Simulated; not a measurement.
Input of the run:

```
crystal:
  lattice:
    - [4.2320185906, 0.0, 0.0]
    - [-2.1160092953, 3.6650356088, 0.0]
    - [0.0, 0.0, 7.0196002224]
  atoms:
    - { symbol: Cu, position: [0.3333333333, 0.6666666667, 0.0022200853] }
    - { symbol: Cu, position: [0.6666666667, 0.3333333333, 0.5022200853] }
    - { symbol: I, position: [0.3333333333, 0.6666666667, 0.3727799147] }
    - { symbol: I, position: [0.6666666667, 0.3333333333, 0.8727799147] }
kpoints:
  mp_grid: { grid: [12, 12, 4] }
  band_path:
    path:
      - [0.0, 0.0, 0.0]
      - [0.5, 0.0, 0.0]
      - [0.3333333333, 0.3333333333, 0.0]
      - [0.0, 0.0, 0.5]
      - [0.5, 0.0, 0.5]
      - [0.3333333333, 0.3333333333, 0.5]
    npoints: 1
hamiltonian:
  xc: r2scan
scf:
  occupations: { method: fixed }
  n_extra_bands: 5
output:
  forces: true
  stress: true
  eigenvalues: true
```

What does the calculation give for the electronic structure?

There is a gap; over the k points computed it is 1.72 eV (direct among those points). The upper group of valence states starts about 2.1 eV under the valence-band top (which lies at −0.9 eV on this axis), with a gap beneath it; it holds about 20 electrons a cell. Within the window shown, the tallest peak of the filled states lies 1.9 eV under the valence-band top, at about 26 states per eV and cell.

Spin-orbit coupling is left out, which matters for I.

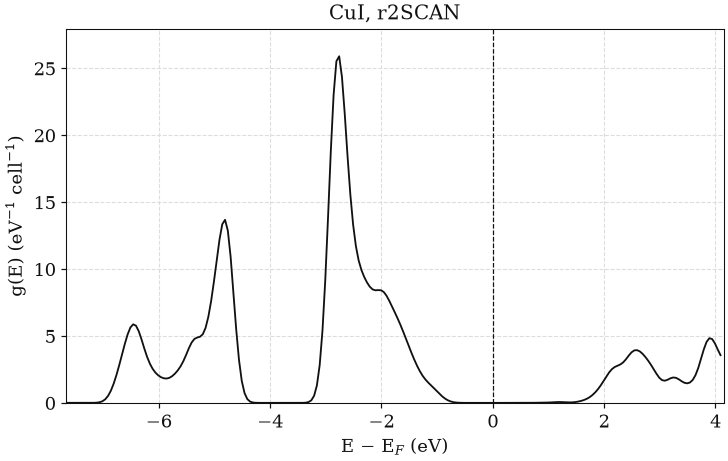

Density of states. Energies are counted from the Fermi level, put mid-gap where there is a gap. The curve is built from the levels of the k mesh with Gaussians 0.3 eV wide, which also blur the band edges.

Cost: the r2SCAN single point behind this (4 atoms in its input) took 33 s of wall time on 4 threads (processor not recorded). The program was a development build.
